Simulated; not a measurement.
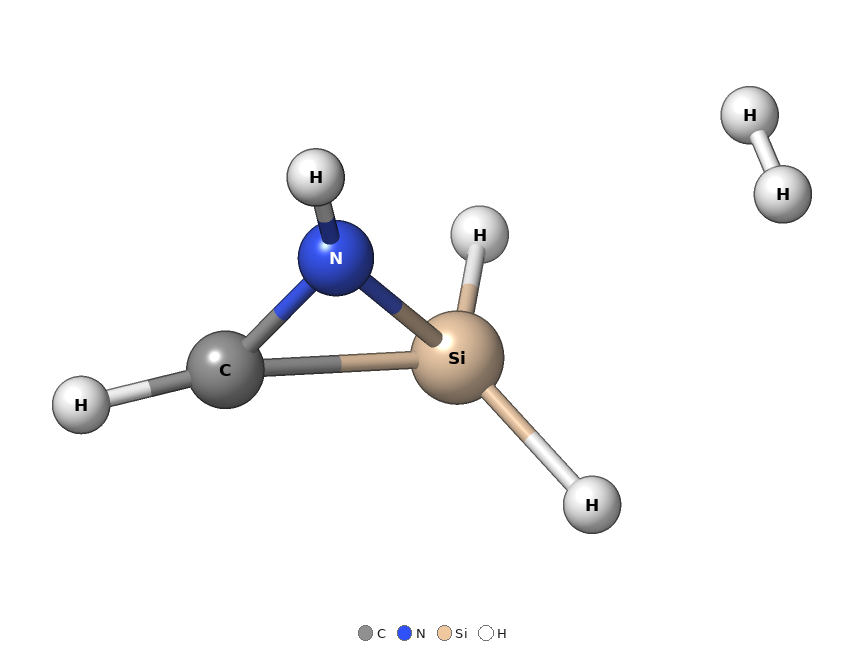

State: charge +1, singlet. The computed structure is the end point of a PBE0-D4/def2-TZVP optimisation. No frequency run is at hand to confirm it as a minimum. Level of theory: RKS PBE0-D4/def2-TZVPP.

Estimate the LUMO energy (Kohn–Sham orbital).

−7.59 eV.

Estimate the HOMO energy (Kohn–Sham orbital).

−14.83 eV.

Estimate the dispersion correction.

−9.1 kJ/mol.

Time and hardware: the PBE0-D4/def2-TZVPP run behind this (9 atoms in its input) took 1.1 s of wall time on 2 threads of AMD EPYC 9R45. The host was shared, so the time is rough. The program was a development build.
